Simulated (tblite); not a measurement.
Molecular dynamics, with input and output: C3H11NO3Si (part 1 of 2)

- system: C3H11NO3Si, SMILES CO[Si](N)(OC)OC
- method: GFN2-xTB Langevin dynamics, gas phase (tblite 0.8.0)

It belongs to a series of runs on one base structure; here: H on Si replaced by NH2.

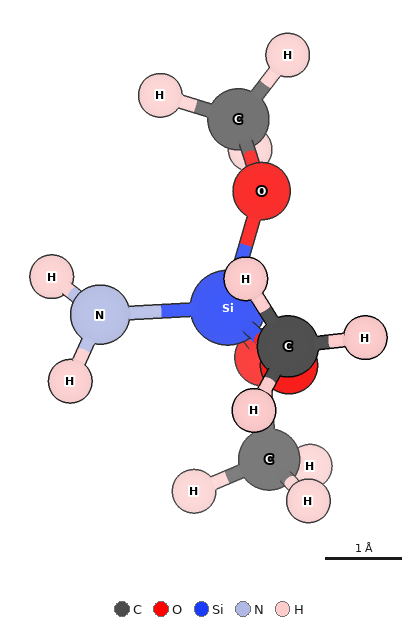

*The starting structure (ball-and-stick view, seen at an oblique angle).*

### Input file
```
{"job": {"kind": "md", "xc": "GFN2-xTB", "basis": "xTB", "temperature": 400, "steps": 2000, "every": 50}, "charge": 0, "multiplicity": 1}
C      2.703766    -0.003221     0.101996
O      1.460137    -0.483505    -0.331299
Si    -0.015102     0.040608     0.077161
N     -0.197421    -0.060712     1.801054
O     -1.076721    -0.832369    -0.800493
C     -1.115124    -2.224094    -0.952092
O     -0.186186     1.581956    -0.387993
C     -1.358412     2.346310    -0.406196
H      2.599015     0.901879     0.697685
H      3.316343     0.210726    -0.775676
H      3.192708    -0.774796     0.702030
H     -1.028738     0.312320     2.229036
H      0.076401    -0.907367     2.272072
H     -1.460323    -2.701871    -0.030664
H     -0.127074    -2.613151    -1.201201
H     -1.812569    -2.449697    -1.759633
H     -1.640811     2.635659     0.609454
H     -2.180035     1.788103    -0.857503
H     -1.159659     3.242472    -0.995200
```

The first line tells a small driver script what to run in tblite; the rest is the geometry in Å.

Hardware: 1 CPU thread, shared host.

Command:
```bash
OMP_NUM_THREADS=1 python <driver script> task.json out
```

### Output
```
t/fs     T/K      E/eV
    0.0   325.0   -789.52374
   25.0   173.7   -789.17770
   50.0   226.8   -789.07007
   75.0   280.3   -788.86984
  100.0   227.0   -788.60748
  125.0   358.5   -788.86611
  150.0   344.7   -788.70467
  175.0   367.8   -788.77048
  200.0   415.2   -788.69249
  225.0   457.4   -788.62742
  250.0   404.8   -788.61491
  275.0   505.5   -788.74064
  300.0   397.7   -788.48309
  325.0   496.2   -788.34325
  350.0   453.7   -788.22326
  375.0   590.1   -788.66816
  400.0   465.6   -788.21947
  425.0   408.4   -788.46867
  450.0   525.2   -788.60147
  475.0   440.8   -788.64918
  500.0   283.3   -788.54659
  525.0   324.1   -788.60850
  550.0   323.9   -788.65820
  575.0   299.5   -788.67761
  600.0   468.8   -788.70768
  625.0   476.7   -788.28537
  650.0   502.5   -788.31336
  675.0   567.9   -788.30970
  700.0   619.8   -788.49643
  725.0   504.4   -788.26478
  750.0   628.1   -788.61620
  775.0   533.1   -788.48172
  800.0   538.2   -788.35780
  825.0   461.9   -788.53549
  850.0   426.0   -788.75876
  875.0   374.0   -788.63814
  900.0   485.4   -788.55641
  925.0   420.5   -788.67921
  950.0   492.2   -788.47822
  975.0   457.0   -788.59412
 1000.0   464.8   -788.44515
```

### Trajectory as extended XYZ (Å, eV, eV/Å), 25 of the 41 frames kept, from step=0 to step=40
```
19
Properties=species:S:1:pos:R:3:forces:R:3 step=0 time_fs=0.0 energy=-789.52374 temperature=325.0
C     2.7038   -0.0032    0.1020   -0.0003   0.0005  -0.0010
O     1.4601   -0.4835   -0.3313    0.0022   0.0022   0.0040
Si   -0.0151    0.0406    0.0772    0.0016  -0.0032   0.0028
N    -0.1974   -0.0607    1.8011   -0.0026  -0.0005  -0.0045
O    -1.0767   -0.8324   -0.8005    0.0016   0.0008   0.0038
C    -1.1151   -2.2241   -0.9521   -0.0006   0.0031   0.0017
O    -0.1862    1.5820   -0.3880   -0.0020  -0.0048  -0.0003
C    -1.3584    2.3463   -0.4062    0.0043  -0.0047   0.0019
H     2.5990    0.9019    0.6977   -0.0012   0.0011  -0.0039
H     3.3163    0.2107   -0.7757    0.0007   0.0006  -0.0021
H     3.1927   -0.7748    0.7020   -0.0049  -0.0008   0.0032
H    -1.0287    0.3123    2.2290    0.0050  -0.0003  -0.0003
H     0.0764   -0.9074    2.2721   -0.0022   0.0032  -0.0023
H    -1.4603   -2.7019   -0.0307   -0.0029   0.0010  -0.0047
H    -0.1271   -2.6132   -1.2012    0.0019   0.0028  -0.0021
H    -1.8126   -2.4497   -1.7596   -0.0005  -0.0052   0.0019
H    -1.6408    2.6357    0.6095   -0.0005   0.0045  -0.0040
H    -2.1800    1.7881   -0.8575    0.0020  -0.0031  -0.0001
H    -1.1597    3.2425   -0.9952   -0.0016   0.0027   0.0059
19
Properties=species:S:1:pos:R:3:forces:R:3 step=2 time_fs=50.0 energy=-789.07007 temperature=226.8
C     2.7451   -0.0979    0.1921   -1.1476   0.7023  -0.9043
O     1.4708   -0.5126   -0.2697   -0.9425   0.0791  -0.2978
Si   -0.0489    0.0528    0.0455    0.9602  -1.0600   0.8704
N    -0.1656    0.0772    1.8072    0.5816  -0.6722  -0.9931
O    -1.1317   -0.8784   -0.7642   -0.1010   0.9633   0.3573
C    -1.0825   -2.2382   -1.0000   -0.1735  -0.8686  -0.6778
O    -0.2089    1.5485   -0.5134   -0.2422   0.6337  -0.1772
C    -1.3402    2.3695   -0.3731    0.6112   0.9865   0.7316
H     2.6595    0.9393    0.5473    0.2904  -0.5478   0.3952
H     3.3971   -0.0930   -0.6759    0.2432  -0.0786  -0.1422
H     3.0512   -0.8512    0.8843    0.4341   0.0098   0.7494
H    -0.7857    0.7527    2.1589   -0.7347   0.6390   0.6476
H    -0.0485   -0.7004    2.4510   -0.1092   0.3033  -0.5303
H    -1.3808   -2.8226   -0.1023   -0.3860   0.2980  -0.5377
H    -0.0173   -2.4633   -1.1156   -0.2389  -0.4924  -0.6810
H    -1.7539   -2.4895   -1.9424    1.3890   0.3562   1.8245
H    -1.3434    2.8240    0.6581   -0.0508  -0.3853  -0.7510
H    -2.2383    1.8111   -0.5160   -0.6123  -0.3533  -0.0766
H    -1.3138    3.2104   -1.0933    0.2288  -0.5130   0.1929
19
Properties=species:S:1:pos:R:3:forces:R:3 step=3 time_fs=75.0 energy=-788.86984 temperature=280.3
C     2.6490   -0.1531    0.3104    0.3848   1.1776  -0.2234
O     1.4452   -0.5851   -0.2551    0.3458  -0.5522  -0.2301
Si   -0.0003    0.0458    0.0223   -0.3828   1.2947   0.7052
N    -0.2262    0.1870    1.7435    0.0353  -1.7945   1.1853
O    -1.0936   -0.8392   -0.7518   -0.3747   0.2996  -0.3529
C    -1.1105   -2.2007   -0.9963    1.3405  -1.0127   0.8766
O    -0.1566    1.5834   -0.5470    1.8518  -1.5166   0.3438
C    -1.3024    2.2757   -0.3969   -0.4943   2.0033   0.1889
H     2.4099    0.7789    0.8877    0.6206  -0.9643  -0.0031
H     3.3241    0.1836   -0.5321   -0.4137  -0.6122   0.8208
H     3.1153   -0.9674    0.9262   -0.4352   0.8334  -0.5402
H    -0.7850    0.8840    2.2255    0.1808  -0.3482  -0.4139
H    -0.2170   -0.7211    2.3055   -0.0704   1.8093  -0.9582
H    -1.6123   -2.6977   -0.1139    0.2832   0.1627  -0.9991
H     0.0002   -2.5737   -1.0049   -1.9428   0.2915  -0.3466
H    -1.6501   -2.3658   -1.9443    0.3907  -0.1966   0.4903
H    -1.4545    2.7852    0.5492    0.2640  -0.5198   1.1292
H    -2.1300    1.6483   -0.5687   -1.2391  -0.3658  -0.5294
H    -1.2269    3.1615   -1.0124   -0.3444   0.0109  -1.1432
19
Properties=species:S:1:pos:R:3:forces:R:3 step=5 time_fs=125.0 energy=-788.86611 temperature=358.5
C     2.6917   -0.0792    0.3438   -0.6097  -0.3806   1.1553
O     1.4722   -0.6191   -0.0829    0.3005  -0.2800  -0.4454
Si   -0.0052   -0.0132    0.0105    0.1953   0.2286   1.7051
N    -0.2901    0.3035    1.7066   -0.6701  -1.7521   1.3543
O    -1.0337   -0.8471   -0.8668   -0.1367  -1.2429  -0.5343
C    -1.3068   -2.2374   -1.0752   -0.0471   1.6196  -0.4022
O    -0.1084    1.4933   -0.5095    0.5752   0.2003  -1.5000
C    -1.1754    2.3334   -0.3867   -0.8511   0.7958   2.0031
H     2.5725    0.6802    1.1268   -0.1764   0.0062  -0.2820
H     3.2022    0.3159   -0.4922    0.6143   0.4836  -0.8192
H     3.2419   -0.8992    0.7922    0.3287  -0.2143  -0.0248
H    -0.7930    1.1567    1.8785   -0.1105  -0.0350   0.1841
H    -0.6034   -0.4205    2.4192    0.6103   1.2552  -1.3595
H    -1.8194   -2.5637   -0.2043   -0.2058  -0.7373   0.7347
H    -0.4572   -2.8539   -1.3571    0.1760   0.2721   0.2933
H    -2.0020   -2.1700   -1.8927   -0.3921  -0.5108  -0.5309
H    -1.1616    2.6736    0.6850   -0.5191  -0.2319  -0.2453
H    -2.2032    1.9213   -0.5790    1.0908   0.2114  -0.2207
H    -0.9574    3.2592   -0.8773   -0.1725   0.3119  -1.0656
19
Properties=species:S:1:pos:R:3:forces:R:3 step=7 time_fs=175.0 energy=-788.77048 temperature=367.8
C     2.5971    0.0319    0.3518    0.5821   0.8789   0.2668
O     1.4558   -0.7002   -0.0606    1.0267   0.6820   0.2018
Si   -0.0159   -0.0070    0.0130    0.5177  -0.1421  -0.4386
N    -0.5524   -0.0603    1.6482    0.0112  -0.5810  -0.5484
O    -1.0675   -0.8087   -0.8592    0.2587   0.2808  -1.1051
C    -1.4993   -2.1004   -0.8460   -2.7661  -0.0986   1.6916
O     0.0604    1.4270   -0.7430   -0.7655   1.4100   0.7715
C    -0.7934    2.5440   -0.3715    1.3596   0.2020  -2.0018
H     2.4632    0.6101    1.3089   -0.4375  -0.3232  -0.7563
H     2.9285    0.8056   -0.4253   -0.4593  -1.2082   0.8169
H     3.4143   -0.6538    0.6167   -0.2010  -0.0558  -0.6360
H    -0.7456    0.8325    1.9850   -0.5689   1.4409   0.9846
H     0.0848   -0.5113    2.2609    0.3506  -0.3748   0.6312
H    -1.7746   -2.3771    0.1979    0.3941  -0.0357  -0.0792
H    -0.8423   -2.8640   -1.1820    0.5471  -0.2026  -0.8032
H    -2.5139   -2.0380   -1.3055    0.7736  -0.6453  -0.5088
H    -0.6808    2.7606    0.6758    0.2362   0.4022   0.1960
H    -1.8105    2.2953   -0.5718   -0.7497  -0.3017  -0.1013
H    -0.5348    3.4275   -1.0852   -0.1097  -1.3276   1.4182
19
Properties=species:S:1:pos:R:3:forces:R:3 step=8 time_fs=200.0 energy=-788.69249 temperature=415.2
C     2.5414    0.0487    0.3500    0.8669   1.0794  -2.1927
O     1.4341   -0.7093   -0.1463    1.9176   0.6800   0.8698
Si    0.0073   -0.0177   -0.0102   -2.4266  -0.4390   0.6341
N    -0.6402   -0.2167    1.6369   -1.0407   1.1705  -1.0764
O    -1.0359   -0.7897   -1.0259   -0.0465  -0.6139   0.8091
C    -1.5309   -2.0730   -0.6529    1.5647  -0.4006  -0.1348
O     0.1024    1.4780   -0.5756    0.4437   1.0066  -0.0550
C    -0.6766    2.6565   -0.4003   -0.7886  -1.9979  -2.8376
H     2.4816    0.4075    1.3507   -0.4988  -0.2620   0.8807
H     2.6525    1.0465   -0.2590   -0.2254  -1.7076   0.6564
H     3.4872   -0.5122    0.2235   -0.6422   0.0519  -0.0395
H    -1.5720    0.2394    1.8995    2.2025  -1.1482  -0.1768
H    -0.0824   -0.6664    2.3405   -0.4731   0.2611   0.2239
H    -1.4589   -2.2352    0.4330    0.1805   0.1415  -0.2421
H    -0.8856   -2.8776   -1.1559   -1.0917   0.9889   0.4763
H    -2.5711   -2.1221   -0.8882   -0.5144  -0.1762  -0.6276
H    -0.6324    2.9455    0.5835    0.3651   1.1600   1.9187
H    -1.7058    2.3666   -0.6406   -0.2619   0.0858   0.2220
H    -0.4236    3.3536   -1.2094    0.4688   0.1196   0.6915
19
Properties=species:S:1:pos:R:3:forces:R:3 step=10 time_fs=250.0 energy=-788.61491 temperature=404.8
C     2.6771    0.0494    0.1620    0.0770   0.5724   0.5141
O     1.4428   -0.6139   -0.0082    0.4814  -0.1608   0.2851
Si   -0.0836   -0.0115    0.0793    1.8379   0.3484  -0.6868
N    -0.7719   -0.1613    1.6110   -2.7399  -0.6029   0.6628
O    -0.9652   -0.9135   -0.9473   -0.0909   1.8053  -0.0307
C    -1.5892   -2.1120   -0.7257   -1.2455  -0.8437  -3.1046
O     0.2125    1.5835   -0.2304   -1.0660  -0.3990  -0.8423
C    -0.6113    2.5722   -0.8146   -1.7971   0.3274   2.7762
H     2.8937    0.3391    1.2171   -0.3580  -0.5694  -0.3607
H     2.6383    0.9963   -0.3549   -0.0452   0.3735  -0.3886
H     3.5510   -0.4994   -0.2238   -0.6806  -0.3008   0.0777
H    -1.7907   -0.4317    1.5912    1.6121   0.3900   0.3005
H    -0.3926   -0.2890    2.5205    0.3275   0.0362   0.1754
H    -1.0847   -2.6678   -0.0066    0.3315  -0.9655   1.4522
H    -1.4681   -2.6357   -1.7199    0.1239  -0.1039   0.6771
H    -2.7144   -2.1170   -0.6640    0.9163   0.6434   0.7439
H    -0.4539    3.4943   -0.1713    0.2663  -0.5934  -1.2731
H    -1.7506    2.4113   -0.6627    1.4693  -0.3630  -0.1262
H    -0.4821    2.6421   -1.8599    0.5797   0.4060  -0.8523
19
Properties=species:S:1:pos:R:3:forces:R:3 step=12 time_fs=300.0 energy=-788.48309 temperature=397.7
C     2.6095    0.1629   -0.2029    0.3732   1.2809   0.8034
O     1.5350   -0.6070    0.2926   -0.8236   0.8231   0.0165
Si   -0.0593   -0.0505    0.3371    0.6892  -0.7283  -2.3053
N    -0.8878   -0.1429    1.8091    0.5175   1.2901   0.3784
O    -0.9155   -0.7350   -0.9401    1.1329   0.3688   0.7069
C    -1.5488   -1.9680   -1.0762    0.9349  -0.3815   4.1256
O     0.0790    1.4554   -0.2028    0.5940   0.4995   0.4272
C    -0.5366    2.2836   -1.1070    0.7820  -0.5456  -1.9489
H     3.1822    0.6462    0.6810   -0.6680  -0.8909  -1.1911
H     2.3413    1.0191   -0.8727   -0.3461  -0.6291   0.6319
H     3.2511   -0.4619   -0.8067    0.2994  -0.3987   0.2033
H    -1.4584   -0.8638    2.0803   -1.3758  -2.2242   0.0291
H    -0.8048    0.3871    2.6528    0.7060   0.6785  -0.1321
H    -0.8612   -2.8726   -0.8622   -0.9209   1.3225  -0.5389
H    -2.0468   -1.9867   -1.9609   -0.9159  -0.3280  -2.6840
H    -2.3327   -1.9259   -0.2750    0.2720  -0.7537  -0.3514
H    -0.3338    3.2945   -0.9275    0.4672   1.5992   0.9285
H    -1.5744    2.1669   -1.1600   -1.6997  -0.4409   0.1336
H    -0.1718    2.1662   -2.1714   -0.0184  -0.5418   0.7673
19
Properties=species:S:1:pos:R:3:forces:R:3 step=13 time_fs=325.0 energy=-788.34325 temperature=496.2
C     2.6683    0.1167   -0.1804   -0.4783  -1.0410  -1.8919
O     1.5441   -0.4702    0.4436    0.0402   0.3061   0.0594
Si   -0.0344   -0.0864    0.2812    0.6451   2.1499  -1.2062
N    -0.9090   -0.1327    1.7212    0.1964  -2.4061   2.9662
O    -0.9093   -0.7946   -0.8570   -0.4999  -0.5796  -1.1986
C    -1.6471   -1.9610   -1.2422    1.7090  -0.0485  -0.0054
O     0.0403    1.5554   -0.0556   -0.1181  -0.2038  -0.1320
C    -0.5675    2.2390   -1.1113    0.6320  -3.8845  -1.7640
H     3.3782    0.4517    0.5457    0.4582  -0.2999   0.4418
H     2.4879    0.9726   -0.8566   -0.6121  -0.1220   0.5242
H     3.0105   -0.6883   -0.8957    0.4666   0.6697   0.8858
H    -0.6634   -1.0606    2.2141   -0.8328   1.6852  -0.7857
H    -0.7411    0.5609    2.4478   -0.0351  -0.0349  -0.5259
H    -0.9106   -2.7358   -1.6262   -0.6482   0.6156   0.5571
H    -2.2931   -1.7353   -2.1106    0.0392   0.1798   0.8003
H    -2.1358   -2.3281   -0.3377   -0.3154  -0.0913  -0.4740
H    -0.4651    3.2275   -1.2218    0.2776   3.8864   1.2568
H    -1.5691    1.9186   -1.2717   -1.0778  -0.0984   0.3042
H    -0.0830    1.9649   -2.0828    0.1534  -0.6830   0.1879
19
Properties=species:S:1:pos:R:3:forces:R:3 step=15 time_fs=375.0 energy=-788.66816 temperature=590.1
C     2.7401   -0.1847   -0.1473   -0.3671   1.8925   0.0097
O     1.5412   -0.3460    0.5546   -1.3240  -0.4711  -0.3485
Si   -0.0771    0.0181    0.2800    0.9092  -0.9021   1.5211
N    -0.7290   -0.5021    1.8597   -0.2513   1.0972  -2.0842
O    -0.9655   -0.6175   -0.9165    0.4502   0.5982   0.1886
C    -1.3899   -1.8207   -1.4151   -2.8122  -0.0666   1.1113
O    -0.0405    1.5689   -0.1376   -0.5967   0.6066  -0.7559
C    -0.8236    2.2397   -1.1048   -0.7986   0.4502   0.5611
H     3.5001   -0.5494    0.5113    0.6331  -0.3183   0.2646
H     2.9124    0.9379   -0.2828   -0.0879  -1.2322  -0.1384
H     2.7897   -0.6882   -1.1116   -0.2327  -0.0098  -0.0064
H    -0.2172   -1.2630    2.2290    0.2749  -0.2639   0.7538
H    -1.0981    0.1761    2.5100    0.3918  -0.3557  -0.0228
H    -1.0355   -1.9145   -2.3871    0.7527  -0.3456  -1.8555
H    -2.5976   -1.7384   -1.5307    2.3355  -0.5542   0.5579
H    -1.0643   -2.6828   -0.8128   -0.4779   0.2708  -0.0624
H    -1.2191    3.1471   -0.6288   -0.2571  -0.2424   0.1126
H    -1.6445    1.6873   -1.5969    0.2877  -0.2402   0.8215
H    -0.2533    2.6054   -1.9237    1.1704   0.0867  -0.6279
19
Properties=species:S:1:pos:R:3:forces:R:3 step=17 time_fs=425.0 energy=-788.46867 temperature=408.4
C     2.6709   -0.3133   -0.2165   -0.9512  -3.6134  -1.0588
O     1.4896   -0.4693    0.5787    0.3218   0.6329  -0.9119
Si   -0.0175    0.1164    0.2249    0.1086  -1.7382   1.7415
N    -0.5945   -0.7143    1.7238   -0.4090   0.6881  -1.3012
O    -0.8300   -0.4589   -1.0946    0.9109   0.7960   0.1155
C    -1.1859   -1.7721   -1.2512    0.7149  -1.3266  -1.4824
O    -0.1334    1.7043   -0.1028    1.1673  -0.3021   0.8360
C    -1.1580    2.2540   -0.8564   -0.3631   0.6547  -0.0980
H     3.3996   -1.2804   -0.0422   -1.5666   2.2753  -0.0665
H     3.1175    0.6013    0.0183    0.8237   1.0367   0.0917
H     2.3176   -0.4125   -1.2975    0.8902   0.4529   1.0938
H    -0.1103   -0.5829    2.5933    0.1321   0.1413  -0.1357
H    -1.5680   -0.9297    1.9141    0.2715   0.3098  -0.2273
H    -1.6274   -2.0346   -2.2373   -0.0309   0.8640   0.3066
H    -1.8670   -1.9611   -0.4891   -1.2917  -1.0002   1.2144
H    -0.3362   -2.4707   -1.1946    0.0467   0.2651   0.4057
H    -1.6652    3.0287   -0.2377    0.3555  -0.1988  -0.5676
H    -1.8413    1.4406   -1.0318   -0.6218   0.2082  -0.6489
H    -0.7289    2.6617   -1.8036   -0.5088  -0.1457   0.6931
19
Properties=species:S:1:pos:R:3:forces:R:3 step=18 time_fs=450.0 energy=-788.60147 temperature=525.2
C     2.7400   -0.3081   -0.3714   -2.2328  -4.1973  -0.3521
O     1.5316   -0.3860    0.3426   -0.2934   0.5145   1.4425
Si   -0.0069    0.1172    0.2851    0.8467  -0.3248   0.9922
N    -0.8726   -0.5028    1.6415   -1.2501  -0.8128  -2.8512
O    -0.6644   -0.6122   -0.9664   -0.7839   0.1688  -1.3714
C    -1.1215   -1.8853   -1.1783   -1.2659   0.1781  -1.4332
O    -0.1644    1.6958    0.0131   -0.0127   0.6021   0.1950
C    -1.1979    2.2669   -0.7864    0.9177  -0.4211  -0.0512
H     3.2687   -1.2232    0.0387    0.0962   1.0073  -0.7018
H     3.2435    0.5525   -0.2078    1.4198   2.5313   0.3009
H     2.3978   -0.5081   -1.4014    0.9923   0.3372  -0.0397
H    -0.7178   -0.4945    2.5787    0.8281   0.3340   2.6214
H    -1.4611   -1.3210    1.4161    0.5777   0.7551   0.2277
H    -1.9385   -1.8536   -1.9593    0.5339   0.0634   0.6411
H    -1.5161   -2.3407   -0.3044   -0.4315  -0.3740   0.9172
H    -0.3638   -2.5194   -1.5675    0.9524  -0.5791  -0.3439
H    -1.5795    3.1835   -0.3367    0.0052  -0.1856   0.2189
H    -1.9544    1.4813   -0.8662   -0.1039   0.6445  -0.5470
H    -0.6729    2.5345   -1.7257   -0.7958  -0.2416   0.1345
```

Time and hardware: the tblite run behind this (19 atoms in its input) needed 40 s of wall time on one thread (processor not recorded).
